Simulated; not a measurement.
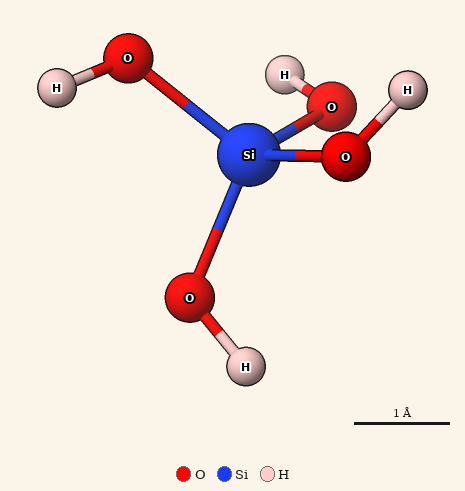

**Figure 1.** The starting structure (ball-and-stick view, seen at a tilt).

SiH₄O₄ (charge −1): geometry relaxation (part 1 of 2)

System: SiH₄O₄, charge −1, multiplicity 2.
Method: B3LYP/def2-SVP, UKS.

The geometry comes from this level: PBE0-D4/def2-TZVP. Figures and captions count atoms from 1; the log counts them from 0 in places.

### The input
```yaml
crystal:
  periodic: [false, false, false]
  atoms:
    - {symbol: O, position_ang: [-0.969050, 0.776350, -1.057560]}
    - {symbol: Si, position_ang: [0.000010, 0.000030, -0.000040]}
    - {symbol: O, position_ang: [1.527610, 0.433680, -0.372150]}
    - {symbol: O, position_ang: [-0.043140, -1.629280, -0.059900]}
    - {symbol: O, position_ang: [-0.515400, 0.419370, 1.489460]}
    - {symbol: H, position_ang: [-0.639460, 0.869750, -1.952330]}
    - {symbol: H, position_ang: [2.226280, -0.135170, -0.046190]}
    - {symbol: H, position_ang: [-0.768040, -2.056130, 0.398680]}
    - {symbol: H, position_ang: [-0.818790, 1.321420, 1.600040]}
basis:
  gaussian:
    orbitals: def2-SVP
total_charge: -1
magnetization:
  spin_polarized: true
  initial_magnetization: 1
hamiltonian:
  xc: {name: B3LYP}
relax: {}
```

Run on 1 thread of Intel Xeon (Granite Rapids), 192 GiB of memory available, shared host.

Launch command:
```bash
dft run input.yaml --threads 1 --pin off --max-ram 3480MiB --events-out events.jsonl --progress --plain --runs-dir runs
```

### The program's output
```
The last accepted step is kept in runs//last_step.txt (removed where the run ends without a failure and the disk answers)
Functional definition: B3LYP
  name "B3LYP"
  parameter a0 = 0.2
  parameter ax = 0.72
  parameter ac = 0.81
  exchange = (1 - a0 - ax)*slater_x + ax*b88_x + a0*exact_x
  correlation = (1 - ac)*vwn_rpa_c + ac*lyp_c
943 factors; integrals over basis functions are off by at most 3.7e-4 eV
mean field evaluation 1: about -16118.4015 eV, gradient 4.4e1 eV
mean field evaluation 2: about -16111.3966 eV, gradient 6.3e1 eV
mean field evaluation 4: about -16124.9273 eV, gradient 2.9e-1 eV
mean field evaluation 8: about -16124.9225 eV, gradient 1.8e-2 eV
mean field -16124.92253555 eV, -592.5799733165 hartree, gradient 4.4e-5 eV, S^2 0.750616; 0 other end points of the search recorded, 0 dependent functions left out
the calculation of the forces begins
reference -16124.92281318 eV, -592.5799835190 hartree; 26, 25 occupied and 68, 69 virtual orbitals, 943 factors
relax step   1: F+E_penalty+E_count = -16124.92253555 eV  Δ(F+E_penalty+E_count) = +0.000e0 eV  max|allowed force component| = 1.584e0 eV/Å  Δτ_max = 0.0000 Å  (25 SCF iters, accepted)
these checks for a lower state are left out or cut short: starts, cluster_reference, orbital_swaps, neighbouring_geometries, increment
943 factors; integrals over basis functions are off by at most 3.9e-4 eV
mean field evaluation 16: about -16125.0998 eV, gradient 2.8e-2 eV
mean field -16125.09532824 eV, -592.5863233306 hartree, gradient 3.7e-5 eV, S^2 0.750699; 0 other end points of the search recorded, 0 dependent functions left out
[... from here on the field's lines of each further geometry are left out, up to the last ...]
relax step   2: F+E_penalty+E_count = -16125.09532824 eV  Δ(F+E_penalty+E_count) = -1.728e-1 eV  max|allowed force component| = 9.547e-1 eV/Å  Δτ_max = 0.0272 Å  (26 SCF iters, accepted)
relax step   3: F+E_penalty+E_count = -16125.17776194 eV  Δ(F+E_penalty+E_count) = -8.243e-2 eV  max|allowed force component| = 2.315e-1 eV/Å  Δτ_max = 0.0312 Å  (28 SCF iters, accepted)
relax step   4: F+E_penalty+E_count = -16125.19211153 eV  Δ(F+E_penalty+E_count) = -1.435e-2 eV  max|allowed force component| = 1.690e-1 eV/Å  Δτ_max = 0.0191 Å  (26 SCF iters, accepted)
relax step   5: F+E_penalty+E_count = -16125.20276715 eV  Δ(F+E_penalty+E_count) = -1.066e-2 eV  max|allowed force component| = 9.352e-2 eV/Å  Δτ_max = 0.0338 Å  (25 SCF iters, accepted)
relax step   6: F+E_penalty+E_count = -16125.20470344 eV  Δ(F+E_penalty+E_count) = -1.936e-3 eV  max|allowed force component| = 1.252e-2 eV/Å  Δτ_max = 0.0246 Å  (25 SCF iters, accepted)
relax step   7: F+E_penalty+E_count = -16125.20507770 eV  Δ(F+E_penalty+E_count) = -3.743e-4 eV  max|allowed force component| = 1.302e-2 eV/Å  Δτ_max = 0.0123 Å  (25 SCF iters, accepted)
relax step   8: F+E_penalty+E_count = -16125.20588641 eV  Δ(F+E_penalty+E_count) = -8.087e-4 eV  max|allowed force component| = 1.138e-1 eV/Å  Δτ_max = 0.0785 Å  (27 SCF iters, accepted)
relax step   9: F+E_penalty+E_count = -16125.20650184 eV  Δ(F+E_penalty+E_count) = -6.154e-4 eV  max|allowed force component| = 3.427e-2 eV/Å  Δτ_max = 0.0022 Å  (24 SCF iters, accepted)
relax step  10: F+E_penalty+E_count = -16125.20684659 eV  Δ(F+E_penalty+E_count) = -3.447e-4 eV  max|allowed force component| = 2.349e-3 eV/Å  Δτ_max = 0.0226 Å  (24 SCF iters, accepted)
relax step  11: F+E_penalty+E_count = -16125.20717139 eV  Δ(F+E_penalty+E_count) = -3.248e-4 eV  max|allowed force component| = 2.641e-2 eV/Å  Δτ_max = 0.0460 Å  (25 SCF iters, accepted)
relax step  12: F+E_penalty+E_count = -16125.20715793 eV  Δ(F+E_penalty+E_count) = +1.346e-5 eV  max|allowed force component| = 9.428e-2 eV/Å  Δτ_max = 0.0590 Å  (25 SCF iters, rejected (line search))
relax step  13: F+E_penalty+E_count = -16125.20740008 eV  Δ(F+E_penalty+E_count) = -2.287e-4 eV  max|allowed force component| = 1.995e-2 eV/Å  Δτ_max = 0.0287 Å  (25 SCF iters, accepted)
relax step  14: F+E_penalty+E_count = -16125.20677411 eV  Δ(F+E_penalty+E_count) = +6.260e-4 eV  max|allowed force component| = 1.827e-1 eV/Å  Δτ_max = 0.0980 Å  (28 SCF iters, rejected (line search))
relax step  15: F+E_penalty+E_count = -16125.20744908 eV  Δ(F+E_penalty+E_count) = -4.901e-5 eV  max|allowed force component| = 7.030e-3 eV/Å  Δτ_max = 0.0088 Å  (25 SCF iters, accepted)
relax step  16: F+E_penalty+E_count = -16125.20782955 eV  Δ(F+E_penalty+E_count) = -3.805e-4 eV  max|allowed force component| = 4.434e-2 eV/Å  Δτ_max = 0.0489 Å  (26 SCF iters, accepted)
relax step  17: F+E_penalty+E_count = -16125.20716558 eV  Δ(F+E_penalty+E_count) = +6.640e-4 eV  max|allowed force component| = 1.976e-1 eV/Å  Δτ_max = 0.0734 Å  (28 SCF iters, rejected (line search))
relax step  18: F+E_penalty+E_count = -16125.20822846 eV  Δ(F+E_penalty+E_count) = -3.989e-4 eV  max|allowed force component| = 6.007e-2 eV/Å  Δτ_max = 0.0356 Å  (25 SCF iters, accepted)
relax step  19: F+E_penalty+E_count = -16125.20888928 eV  Δ(F+E_penalty+E_count) = -6.608e-4 eV  max|allowed force component| = 6.978e-2 eV/Å  Δτ_max = 0.0365 Å  (25 SCF iters, accepted)
relax step  20: F+E_penalty+E_count = -16125.21009803 eV  Δ(F+E_penalty+E_count) = -1.209e-3 eV  max|allowed force component| = 1.210e-1 eV/Å  Δτ_max = 0.0548 Å  (26 SCF iters, accepted)
relax step  21: F+E_penalty+E_count = -16125.21019694 eV  Δ(F+E_penalty+E_count) = -9.892e-5 eV  max|allowed force component| = 3.098e-1 eV/Å  Δτ_max = 0.0822 Å  (28 SCF iters, accepted)
relax step  22: F+E_penalty+E_count = -16125.21979653 eV  Δ(F+E_penalty+E_count) = -9.600e-3 eV  max|allowed force component| = 1.406e-1 eV/Å  Δτ_max = 0.0647 Å  (26 SCF iters, accepted)
relax step  23: F+E_penalty+E_count = -16125.23388526 eV  Δ(F+E_penalty+E_count) = -1.409e-2 eV  max|allowed force component| = 5.347e-1 eV/Å  Δτ_max = 0.1851 Å  (33 SCF iters, accepted)
relax step  24: F+E_penalty+E_count = -16125.22719282 eV  Δ(F+E_penalty+E_count) = +6.692e-3 eV  max|allowed force component| = 1.039e0 eV/Å  Δτ_max = 0.1857 Å  (34 SCF iters, rejected (line search))
relax step  25: F+E_penalty+E_count = -16125.26231806 eV  Δ(F+E_penalty+E_count) = -2.843e-2 eV  max|allowed force component| = 2.935e-1 eV/Å  Δτ_max = 0.0906 Å  (30 SCF iters, accepted)
relax step  26: F+E_penalty+E_count = -16125.29076492 eV  Δ(F+E_penalty+E_count) = -2.845e-2 eV  max|allowed force component| = 2.354e-1 eV/Å  Δτ_max = 0.0957 Å  (31 SCF iters, accepted)
relax step  27: F+E_penalty+E_count = -16125.33548964 eV  Δ(F+E_penalty+E_count) = -4.472e-2 eV  max|allowed force component| = 4.079e-1 eV/Å  Δτ_max = 0.1465 Å  (31 SCF iters, accepted)
relax step  28: F+E_penalty+E_count = -16125.36230426 eV  Δ(F+E_penalty+E_count) = -2.681e-2 eV  max|allowed force component| = 6.183e-1 eV/Å  Δτ_max = 0.1958 Å  (33 SCF iters, accepted)
relax step  29: F+E_penalty+E_count = -16125.31516744 eV  Δ(F+E_penalty+E_count) = +4.714e-2 eV  max|allowed force component| = 1.006e0 eV/Å  Δτ_max = 0.1668 Å  (32 SCF iters, rejected (line search))
relax step  30: F+E_penalty+E_count = -16125.39536709 eV  Δ(F+E_penalty+E_count) = -3.306e-2 eV  max|allowed force component| = 2.919e-1 eV/Å  Δτ_max = 0.0834 Å  (30 SCF iters, accepted)
relax step  31: F+E_penalty+E_count = -16125.40687762 eV  Δ(F+E_penalty+E_count) = -1.151e-2 eV  max|allowed force component| = 1.689e-1 eV/Å  Δτ_max = 0.0980 Å  (30 SCF iters, accepted)
relax step  32: F+E_penalty+E_count = -16125.41154458 eV  Δ(F+E_penalty+E_count) = -4.667e-3 eV  max|allowed force component| = 3.095e-1 eV/Å  Δτ_max = 0.1154 Å  (30 SCF iters, accepted)
relax step  33: F+E_penalty+E_count = -16125.41653683 eV  Δ(F+E_penalty+E_count) = -4.992e-3 eV  max|allowed force component| = 5.613e-2 eV/Å  Δτ_max = 0.0491 Å  (27 SCF iters, accepted)
relax step  34: F+E_penalty+E_count = -16125.41839565 eV  Δ(F+E_penalty+E_count) = -1.859e-3 eV  max|allowed force component| = 1.075e-1 eV/Å  Δτ_max = 0.0634 Å  (27 SCF iters, accepted)
relax step  35: F+E_penalty+E_count = -16125.41907072 eV  Δ(F+E_penalty+E_count) = -6.751e-4 eV  max|allowed force component| = 2.483e-1 eV/Å  Δτ_max = 0.0774 Å  (26 SCF iters, accepted)
relax step  36: F+E_penalty+E_count = -16125.42074095 eV  Δ(F+E_penalty+E_count) = -1.670e-3 eV  max|allowed force component| = 1.119e-1 eV/Å  Δτ_max = 0.0091 Å  (29 SCF iters, accepted)
relax step  37: F+E_penalty+E_count = -16125.42722863 eV  Δ(F+E_penalty+E_count) = -6.488e-3 eV  max|allowed force component| = 1.377e-1 eV/Å  Δτ_max = 0.2000 Å  (32 SCF iters, accepted)
relax step  38: F+E_penalty+E_count = -16125.35576735 eV  Δ(F+E_penalty+E_count) = +7.146e-2 eV  max|allowed force component| = 1.359e0 eV/Å  Δτ_max = 0.1951 Å  (32 SCF iters, rejected (line search))
relax step  39: F+E_penalty+E_count = -16125.43357871 eV  Δ(F+E_penalty+E_count) = -6.350e-3 eV  max|allowed force component| = 8.188e-2 eV/Å  Δτ_max = 0.0975 Å  (30 SCF iters, accepted)
relax step  40: F+E_penalty+E_count = -16125.44532335 eV  Δ(F+E_penalty+E_count) = -1.174e-2 eV  max|allowed force component| = 1.606e-1 eV/Å  Δτ_max = 0.1000 Å  (29 SCF iters, accepted)
relax step  41: F+E_penalty+E_count = -16125.43886463 eV  Δ(F+E_penalty+E_count) = +6.459e-3 eV  max|allowed force component| = 9.649e-1 eV/Å  Δτ_max = 0.1463 Å  (30 SCF iters, rejected (line search))
relax step  42: F+E_penalty+E_count = -16125.45826873 eV  Δ(F+E_penalty+E_count) = -1.295e-2 eV  max|allowed force component| = 1.379e-1 eV/Å  Δτ_max = 0.0731 Å  (30 SCF iters, accepted)
relax step  43: F+E_penalty+E_count = -16125.47056385 eV  Δ(F+E_penalty+E_count) = -1.230e-2 eV  max|allowed force component| = 3.098e-1 eV/Å  Δτ_max = 0.0731 Å  (29 SCF iters, accepted)
relax step  44: F+E_penalty+E_count = -16125.49683748 eV  Δ(F+E_penalty+E_count) = -2.627e-2 eV  max|allowed force component| = 1.911e-1 eV/Å  Δτ_max = 0.1125 Å  (30 SCF iters, accepted)
relax step  45: F+E_penalty+E_count = -16125.50067666 eV  Δ(F+E_penalty+E_count) = -3.839e-3 eV  max|allowed force component| = 1.217e-1 eV/Å  Δτ_max = 0.0302 Å  (27 SCF iters, accepted)
relax step  46: F+E_penalty+E_count = -16125.49333822 eV  Δ(F+E_penalty+E_count) = +7.338e-3 eV  max|allowed force component| = 6.394e-1 eV/Å  Δτ_max = 0.1212 Å  (31 SCF iters, rejected (line search))
relax step  47: F+E_penalty+E_count = -16125.50995961 eV  Δ(F+E_penalty+E_count) = -9.283e-3 eV  max|allowed force component| = 1.808e-1 eV/Å  Δτ_max = 0.0592 Å  (29 SCF iters, accepted)
relax step  48: F+E_penalty+E_count = -16125.51170249 eV  Δ(F+E_penalty+E_count) = -1.743e-3 eV  max|allowed force component| = 1.153e-1 eV/Å  Δτ_max = 0.0169 Å  (27 SCF iters, accepted)
relax step  49: F+E_penalty+E_count = -16125.51464552 eV  Δ(F+E_penalty+E_count) = -2.943e-3 eV  max|allowed force component| = 1.302e-2 eV/Å  Δτ_max = 0.0501 Å  (26 SCF iters, accepted)
relax step  50: F+E_penalty+E_count = -16125.51481478 eV  Δ(F+E_penalty+E_count) = -1.693e-4 eV  max|allowed force component| = 2.298e-2 eV/Å  Δτ_max = 0.0152 Å  (26 SCF iters, accepted)
the calculation of the forces begins
reference -16125.51506339 eV, -592.6017483130 hartree; 26, 25 occupied and 68, 69 virtual orbitals, 943 factors
relax step  51: F+E_penalty+E_count = -16125.51483877 eV  Δ(F+E_penalty+E_count) = -2.399e-5 eV  max|allowed force component| = 2.017e-3 eV/Å  Δτ_max = 0.0030 Å  (24 SCF iters, accepted)
943 factors; integrals over basis functions are off by at most 4.6e-4 eV
mean field evaluation 320: about -16125.5148 eV, gradient 3.9e-2 eV
```

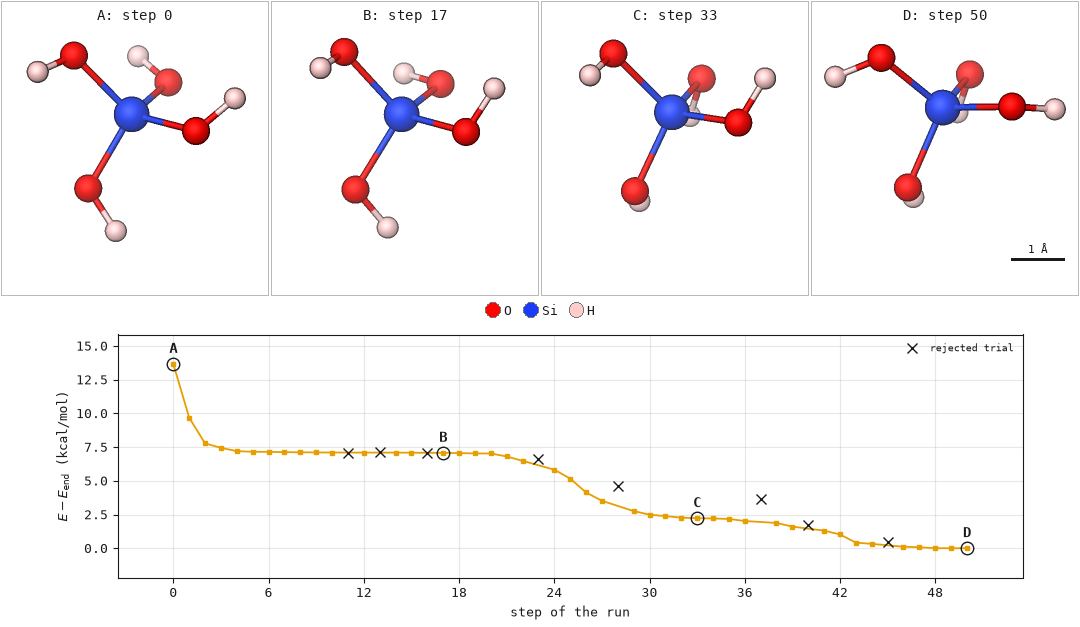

**Figure 2.** Frames of the relaxation (ball-and-stick view, seen at a tilt) above the curves, on which the letters mark them (the first geometry is step 0 here and step 1 in the log).

Run time: the run behind this (9 atoms in its input) took 3.1 min of wall time on one thread of Intel Xeon 6975P-C (Granite Rapids). The machine was shared, so the time is rough. The program was a development build.
